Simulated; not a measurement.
# 1T-PbF₂ bilayer: how its atoms lie

1T-PbF₂ bilayer; a = 3.959 Å in the plane. Cell and atoms were relaxed with PBE with D3(BJ) dispersion.

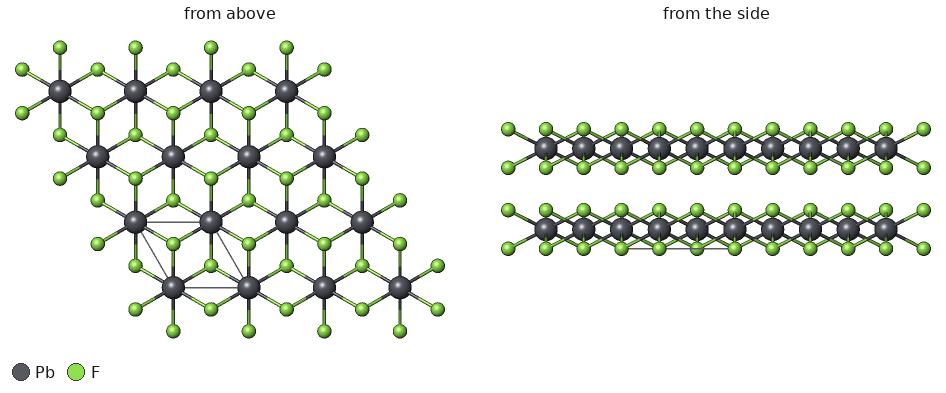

Two layers lie on one another. The gap between them, from the highest nuclei of one to the lowest of the next, measures 2.22 Å, and no bonds cross it. The closest atoms on its two sides are 3.18 Å apart. Around each Pb lie six F, 2.50 Å away.

The run (cell relaxation, PBE-D3(BJ), PbF2, 6 atoms, k-mesh 12×12×1, cutoff 420 eV) took 1.8 min on 4 threads of Intel Xeon Platinum 8488C (Sapphire Rapids), shared host.
